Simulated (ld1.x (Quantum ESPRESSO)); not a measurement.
# Nb: generating and testing a PAW potential

Aim: build the potential from the settings below, then test how well it stands in for the atom: other configurations, scattering, ghost states and the plane-wave cutoff that it needs.

Method: ld1.x (Quantum ESPRESSO) 7.5, PBE, scalar-relativistic.

### 1 The design

Typed settings, in words:

```
element                 : niobium (Nb, Z = 41)
type                    : PAW
frozen core             : [Ar] 3d10
valence charge          : 13
reference configuration : 4s2 4p6 4d4 5s1 5p0
partial waves           : 4s (bound): rcut 1.65, rcutus 1.95 bohr; 5s (bound): rcut 1.65, rcutus 1.95 bohr; 4p (bound): rcut 1.75, rcutus 1.80 bohr; 5p (bound, empty): rcut 1.75, rcutus 1.80 bohr; 4d (bound): rcut 2.15, rcutus 2.25 bohr; 4d channel at 2.7 Ry: rcut 2.15, rcutus 2.25 bohr
local potential         : all-electron potential smoothed inside 1.60 bohr (lloc = -1)
core correction         : Bessel-smoothed model core inside 1.65 bohr
augmentation charge     : PSQ, inside the norm-conserving radii
```

The nodes and maxima of the atom's own shells, from an earlier all-electron run, set the scale for the radii.

All-electron outer shells of the reference configuration (PBE, scalar-relativistic, ld1.x):

| shell | level (eV) | outermost node (bohr) | outermost maximum (bohr) |
| --- | --- | --- | --- |
| 3p | -346.84 | 0.17 | 0.39 |
| 3d | -196.29 | – | 0.33 |
| 4s | -58.39 | 0.53 | 1.04 |
| 4p | -34.52 | 0.54 | 1.12 |
| 5s | -3.98 | 1.41 | 3.08 |
| 4d | -3.04 | 0.55 | 1.49 |
| 5p | -1.11 | 1.63 | 4.26 |

### 2 The generation run

Contents of Nb.in:

```
 &input
   title='Nb', zed=41., rel=1, dft='PBE', iswitch=3,
   config='[Kr] 4d4 5s1 5p0',
   nld=3, rlderiv=2.45, eminld=-6.0, emaxld=5.0, deld=0.02
 /
 &inputp
   pseudotype=3, lpaw=.true., tm=.true., lloc=-1, rcloc=1.60,
   nlcc=.true., new_core_ps=.true., rcore=1.65,
   which_augfun='PSQ', rmatch_augfun_nc=.true.,
   file_pseudopw='Nb.UPF', file_wfcaegen='ae.wfc', file_wfcncgen='nc.wfc', file_beta='beta', file_chi='chi', file_wfcusgen='us.wfc'
 /
6
4S  1  0   2.00   0.00  1.65  1.95  0.0
5S  2  0   1.00   0.00  1.65  1.95  0.0
4P  2  1   6.00   0.00  1.75  1.80  0.0
5P  3  1   0.00   0.00  1.75  1.80  0.0
4D  3  2   4.00   0.00  2.15  2.25  0.0
4D  3  2   0.00   2.70  2.15  2.25  0.0
 &test
   configts(1)='4s2 4p6 4d4 5s1 5p0'
 /
```

Started as:

```bash
$ ld1.x < Nb.in > Nb.out
```

The output, Nb.out (without the banner and most projector matrices):

```text
     Program LD1 v.7.5
     --------------------------- All-electron run ----------------------------

     Nb
     scalar relativistic calculation

     atomic number is 41.00
     dft =PBE   lsd =0 sic =0 latt =0  beta=0.20 tr2=1.0E-14
     Exchange-correlation= PBE
                           (   1   4   3   4   0   0   0)
     mesh =1227 r(mesh) = 100.62774 a.u. xmin = -7.00 dx = 0.01250
     1 Ry =  13.60569312 eV, c = 137.03599908

     n l     nl                  e(Ry)          e(Ha)          e(eV)
     1 0     1S 1( 2.00)     -1382.4059      -691.2029    -18808.5898
     2 0     2S 1( 2.00)      -193.3636       -96.6818     -2630.8458
     2 1     2P 1( 6.00)      -172.6539       -86.3269     -2349.0758
     3 0     3S 1( 2.00)       -32.2625       -16.1312      -438.9531
     3 1     3P 1( 6.00)       -25.4924       -12.7462      -346.8419
     4 0     4S 1( 2.00)        -4.2918        -2.1459       -58.3934
     4 1     4P 1( 6.00)        -2.5372        -1.2686       -34.5207
     3 2     3D 1(10.00)       -14.4271        -7.2136      -196.2913
     4 2     4D 1( 4.00)        -0.2234        -0.1117        -3.0401
     5 0     5S 1( 1.00)        -0.2927        -0.1463        -3.9817
     5 1     5P 1( 0.00)        -0.0816        -0.0408        -1.1108

     final scf error:  2.7E-15 reached in  33 iterations

     Etot =   -7639.229153 Ry,   -3819.614576 Ha, -103937.007546 eV

     Ekin =    7865.606760 Ry,    3932.803380 Ha,  107017.031802 eV
     Encl =  -18404.451792 Ry,   -9202.225896 Ha, -250405.323176 eV
     Eh   =    3136.952470 Ry,    1568.476235 Ha,   42680.412646 eV
     Exc  =    -237.336591 Ry,    -118.668295 Ha,   -3229.128818 eV

     normalization and overlap integrals

     s(1S/1S) =  1.000000  <r> =   0.0361  <r2> =    0.0018  r(max) =   0.0235
     s(2S/2S) =  1.000000  <r> =   0.1580  <r2> =    0.0294  r(max) =   0.1335
     s(2P/2P) =  1.000000  <r> =   0.1377  <r2> =    0.0232  r(max) =   0.1066
     s(3S/3S) =  1.000000  <r> =   0.4432  <r2> =    0.2251  r(max) =   0.3961
     s(3P/3P) =  1.000000  <r> =   0.4458  <r2> =    0.2314  r(max) =   0.3912
     s(4S/4S) =  1.000000  <r> =   1.1592  <r2> =    1.5246  r(max) =   1.0371
     s(4P/4P) =  1.000000  <r> =   1.3033  <r2> =    1.9519  r(max) =   1.1179
     s(3D/3D) =  1.000000  <r> =   0.4330  <r2> =    0.2261  r(max) =   0.3325
     s(4D/4D) =  1.000000  <r> =   2.2153  <r2> =    6.2771  r(max) =   1.4902
     s(5S/5S) =  1.000000  <r> =   3.7295  <r2> =   16.0135  r(max) =   3.0769
     s(5P/5P) =  1.000000  <r> =   5.4740  <r2> =   35.3447  r(max) =   4.2585

     ------------------------ End of All-electron run ------------------------

     --------------------- Generating PAW atomic setup --------------------

      Generating local potential from pseudized AE potential:
      Matching radius rcloc =   1.6000

      Local pseudo, rcloc= 1.586 Estimated cut-off energy=     9.95 Ry

      Computing core charge for nlcc:

       r > 1.67 : true rho core
      Core charge pseudized with two Bessel functions
      Integrated core pseudo-charge :   0.19
      Wfc-us  4S rcutus= 1.938  Estimated cut-off energy=    14.73 Ry
      Wfc-us  5S rcutus= 1.938  Estimated cut-off energy=    29.92 Ry
      Wfc-us  4P rcutus= 1.798  Estimated cut-off energy=    25.66 Ry
      Wfc-us  5P rcutus= 1.798  Estimated cut-off energy=    43.82 Ry
      Wfc-us  4D rcutus= 2.251  Estimated cut-off energy=    22.59 Ry
      Wfc-us  4D rcutus= 2.251  Estimated cut-off energy=    42.36 Ry

     Required augmentation: PSQ   radius:    2.250000
      Problem with multipole  5  2:  6  2 l3=  4      0.0001666

     Q pseudized with Bessel functions
     Expected ecutrho=     113.7572 due to l1=  2   l2=  2

     Estimated PAW energy = -333.522164 Ryd

     The PAW screened D coefficients
     7.35505     4.09646     0.00000     0.00000     0.00000     0.00000
     4.09646     1.92803     0.00000     0.00000     0.00000     0.00000
     0.00000     0.00000     1.39586     0.43997     0.00000     0.00000
     0.00000     0.00000     0.43997     0.10343     0.00000     0.00000
     0.00000     0.00000     0.00000     0.00000    -0.05982     0.36876
     0.00000     0.00000     0.00000     0.00000     0.36876    -0.78364

     The PAW descreened D coefficients (US)
     2.05913    -6.24069     0.00000     0.00000     0.00000     0.00000
    -6.24069    -0.63200     0.00000     0.00000     0.00000     0.00000
     0.00000     0.00000     1.23994    -0.08406     0.00000     0.00000
     0.00000     0.00000    -0.08406    -0.09357     0.00000     0.00000
     0.00000     0.00000     0.00000     0.00000     1.82668    -1.83647
     0.00000     0.00000     0.00000     0.00000    -1.83647    -6.63976

     ------------------- End of pseudopotential generation -------------------

     [... the all-electron block is printed once more ...]


     Computing logarithmic derivative in   2.44171
     Computing logarithmic derivative in   2.44171
     Computing the partial wave expansion
     R is outside the sphere for l=    0 j= 0.00
     R is outside the sphere for l=    0 j= 0.00
     R is outside the sphere for l=    1 j= 0.00
     R is outside the sphere for l=    1 j= 0.00
     R is outside the sphere for l=    2 j= 0.00
     R is outside the sphere for l=    2 j= 0.00

     ---------------------- Testing the pseudopotential ----------------------

     Nb
     scalar relativistic calculation

     atomic number is 41.00   valence charge is 13.00
     dft = SLA  PW   PBX  PBC   lsd =0 sic =0 latt =0  beta=0.20 tr2=1.0E-14
     mesh =1227 r(mesh) = 100.62774 xmin = -7.00 dx = 0.01250

     n l     nl             e AE (Ry)        e PS (Ry)    De AE-PS (Ry)
     1 0     4S   1( 2.00)       -4.29183       -4.29182       -0.00001
     2 1     4P   1( 6.00)       -2.53723       -2.53722       -0.00001
     3 2     4D   1( 4.00)       -0.22345       -0.22344       -0.00000
     2 0     5S   1( 1.00)       -0.29265       -0.29265       -0.00000
     3 1     5P   1( 0.00)       -0.08164       -0.08164       -0.00000

     eps = 9.6E-16  iter =  9

     Etot =   -7639.229153 Ry,   -3819.614576 Ha, -103937.007546 eV
     Etotps =  -333.522167 Ry,    -166.761083 Ha,   -4537.800251 eV

     Ekin =     162.608375 Ry,      81.304187 Ha,    2212.399644 eV
     Encl =    -351.579070 Ry,    -175.789535 Ha,   -4783.476939 eV
     Ehrt =      92.785158 Ry,      46.392579 Ha,    1262.406391 eV
     Ecxc =    -237.336629 Ry,    -118.668315 Ha,   -3229.129346 eV
     (Ecc =      -0.107723 Ry,      -0.053862 Ha,      -1.465652 eV)

     ---------------------- End of pseudopotential test ----------------------
```

It took 1.4 s on 1 thread of Neoverse-V1, shared host. (Generation and the later configuration tests together.)

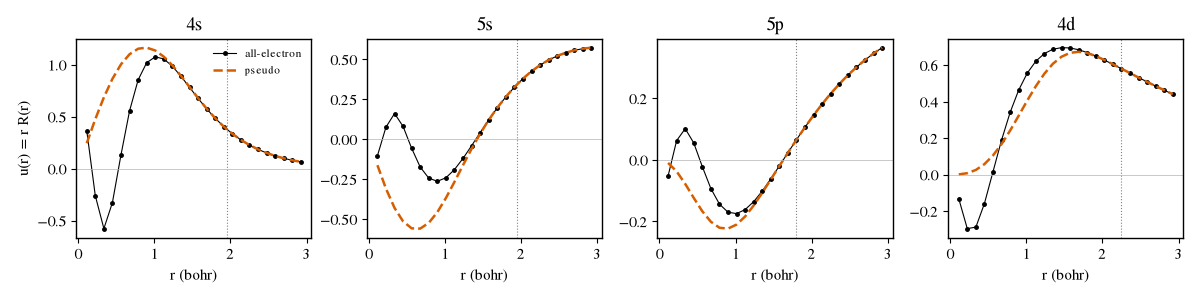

Bound waves of the atom and their pseudo partners (4s, 5s, 5p, 4d), with the matching radii dotted. The curves join 26 sampled radii, too few to resolve the innermost nodes.

### 3 Configuration tests

Contents of Nb.test.in:

```
 &input
   title='Nb', zed=41., rel=1, dft='PBE', iswitch=2,
   config='[Kr] 4d4 5s1 5p0'
 /
 &test
   file_pseudo='Nb.UPF', nconf=8,
   configts(1)='4s2 4p6 4d4 5s1 5p0',
   configts(2)='4s2 4p6 4d4 5s0 5p0',
   configts(3)='4s2 4p6 4d3 5s0 5p0',
   configts(4)='4s2 4p6 4d2 5s0 5p0',
   configts(5)='4s2 4p6 4d3 5s1 5p1',
   configts(6)='4s2 4p6 4d1 5s0 5p0',
   configts(7)='4s2 4p6 4d3 5s1 5p0',
   configts(8)='4s2 4p6 4d4.5 5s0.5 5p0'
 /
```

Started as:

```bash
$ ld1.x < Nb.test.in > Nb.test.out
```

Nb.test.out, the pseudopotential blocks, cut to the lines that bear on the results:

```text
     ---------------------- Testing the pseudopotential ----------------------

     Nb
     scalar relativistic calculation

     atomic number is 41.00   valence charge is 13.00
     dft =SLA  PW   PBX  PBC   lsd =0 sic =0 latt =0  beta=0.20 tr2=1.0E-14
     mesh =1227 r(mesh) = 100.62774 xmin = -7.00 dx = 0.01250

     n l     nl             e AE (Ry)        e PS (Ry)    De AE-PS (Ry)
     1 0     4S   1( 2.00)       -4.29183       -4.29182       -0.00001
     2 1     4P   1( 6.00)       -2.53723       -2.53722       -0.00001
     3 2     4D   1( 4.00)       -0.22345       -0.22344       -0.00000
     2 0     5S   1( 1.00)       -0.29265       -0.29265       -0.00000
     3 1     5P   1( 0.00)       -0.08164       -0.08164       -0.00000

     eps = 9.5E-16  iter =  9

     Etot =   -7639.229153 Ry,   -3819.614576 Ha, -103937.007546 eV
     Etotps =  -333.522167 Ry,    -166.761083 Ha,   -4537.800251 eV

     Ekin =     162.608375 Ry,      81.304187 Ha,    2212.399644 eV
     Encl =    -351.579070 Ry,    -175.789535 Ha,   -4783.476939 eV
     Ehrt =      92.785158 Ry,      46.392579 Ha,    1262.406391 eV
     Ecxc =    -237.336629 Ry,    -118.668315 Ha,   -3229.129346 eV
     (Ecc =      -0.107723 Ry,      -0.053862 Ha,      -1.465652 eV)

     ---------------------- End of pseudopotential test ----------------------

     ---------------------- Testing the pseudopotential ----------------------

     Nb
     [...]
     n l     nl             e AE (Ry)        e PS (Ry)    De AE-PS (Ry)
     1 0     4S   1( 2.00)       -4.76327       -4.76277       -0.00050
     2 1     4P   1( 6.00)       -3.01133       -3.01095       -0.00038
     3 2     4D   1( 4.00)       -0.68415       -0.68408       -0.00007
     2 0     5S   1( 0.00)       -0.69244       -0.69244        0.00001
     3 1     5P   1( 0.00)       -0.42277       -0.42277       -0.00000

     eps = 1.9E-15  iter = 15

     Etot =   -7638.741336 Ry,   -3819.370668 Ha, -103930.370459 eV
     Etotps =  -333.034245 Ry,    -166.517122 Ha,   -4531.161735 eV
     dEtot_ae =       0.487817 Ry
     dEtot_ps =       0.487922 Ry,   Delta E=      -0.000105 Ry

     [...]
     ---------------------- End of pseudopotential test ----------------------
```

6 tests gave no usable energy difference (4s2 4p6 4d3 5s0 5p0; 4s2 4p6 4d2 5s0 5p0; 4s2 4p6 4d3 5s1 5p1; 4s2 4p6 4d1 5s0 5p0; others); the test run stopped with "negative rho".

Energies count from the reference configuration 4s2 4p6 4d4 5s1 5p0; the error is all-electron less pseudo.

| valence configuration | charge | ΔE all-electron (eV) | error AE − PS (meV) |
| --- | --- | --- | --- |
| 4s2 4p6 4d4 5s0 5p0 | +1 | 6.637 | -1.4 |

### 4 Logarithmic derivatives

Taken from the files of the generation run. The phase is arctan(r·u′/u) with u = r·R, unwrapped, with energies in Ry. A pole is an energy at which the radial function vanishes at the test radius. The pseudo phase is shifted by a multiple of π to meet the all-electron one at the reference energy. Levels narrower than the energy grid can be missing from the poles. Left out: d, where the overlap operator is not positive , so their phases aren't trusted. The last column is the largest difference on the grid between −1 and +1 Ry.

| channel | radius (bohr) | reference (Ry) | poles AE | poles PS | window around the reference with phases within 0.05 rad (Ry) | largest difference near zero (rad) |
| --- | --- | --- | --- | --- | --- | --- |
| s | 2.44 | -0.29 | -4.19, 4.04 | -4.19, 4.07 | the whole range | 0.001 |
| p | 2.44 | -0.08 | -2.31 | -2.31 | the whole range | 0.000 |

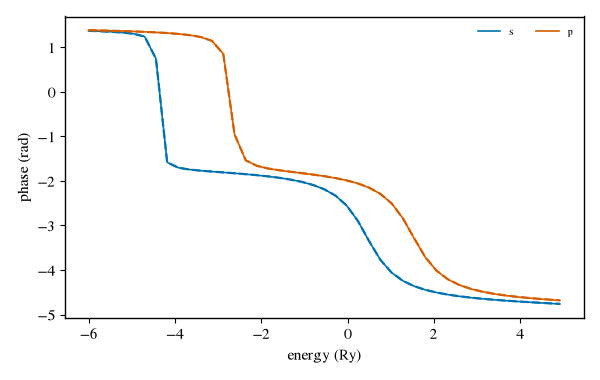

All-electron (solid) and pseudo (dashed) phases against energy.

### 5 Cutoff and ghost test in a Bessel basis

This step uses the generator's waves and projectors in a separate script. Basis: spherical Bessel functions vanishing at 20 bohr, q² up to the cutoff; potential fixed at the reference.

No cutoffs are read. The overlap operator is not positive in d (lowest eigenvalue -1.226), so the test is not defined there. The ghost test is not conclusive.

### 6 Results

| quantity | value |
| --- | --- |
| cutoffs | not determined |
| bound ghosts | not determined |
| largest test error (AE − PS) | -1.4 meV, for 4s2 4p6 4d4 5s0 5p0 (6 tests unsolved) |
| largest phase difference near zero energy, channels read | 0.001 rad |
| lowest eigenvalue of the overlap (Bessel basis) | -1.226 (d) |
| density cutoff estimated by the generator | 114 Ry |

What this shows: The overlap operator is not positive definite in d, so a plane-wave run would break down once the basis is large enough. The worst unpolarised test, 4s2 4p6 4d4 5s0 5p0, is off by 1.4 meV on 6.6 eV; by total energies transferability rates as very good where solved. The test run broke off, so later configurations gave nothing; the verdict rests on few tests. No cutoffs are read. Ghosts could not be judged. Near zero energy the phases of the channels with partial waves that could be evaluated agree within 0.001 rad. All of this concerns the isolated atom, not yet a solid.
